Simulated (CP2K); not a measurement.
# N 1s spectrum of 1,2,3-triazole

1,2,3-triazole (C₂H₃N₃) as a free molecule: its N 1s excitations, computed by linear-response time-dependent DFT in CP2K (PBE with 45 % exact exchange, aug-cc-pVDZ basis) at a relaxed geometry; the core level is corrected by the GW2X method. Each line is drawn as a Gaussian of 0.6 eV full width. Dashed lines mark the ionisation thresholds.

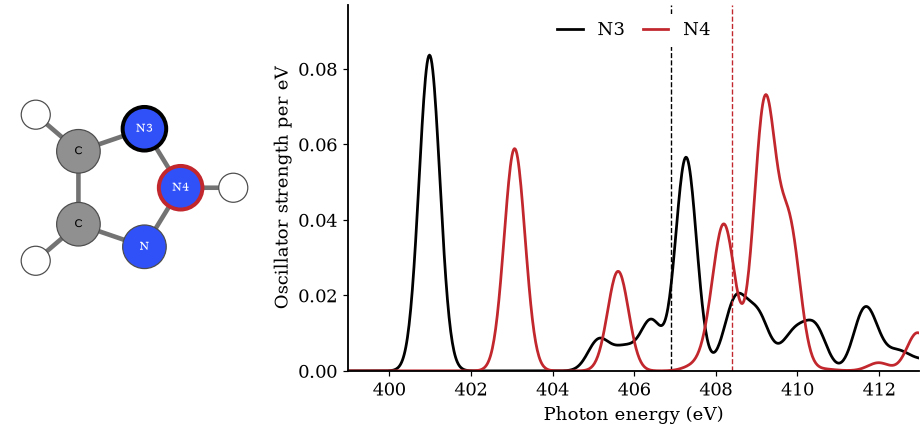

**Which N atom has its first maximum at the lowest photon energy?** N3 (bonded to C and N), at 401.0 eV.

**How far apart are the first maxima of N3 and N4?** 2.1 eV.

The level of N4 is the deepest: its ionisation energy, 408.4 eV, exceeds that of N3 by 1.5 eV. N3 stands for two atoms with the same bonds; the curves are for one atom. N 1s lines computed in this way usually lie within about 1 eV of measured ones; vibrations are left out. Lines above the threshold stand for a continuum and depend on the basis set.

Measured cost: 17 s on 2 threads of Arm Neoverse V2, shared host (CP2K, core-level spectrum, PBEh(45%), all-electron, C2H3N3, 8 atoms, basis aug-cc-pVDZ).
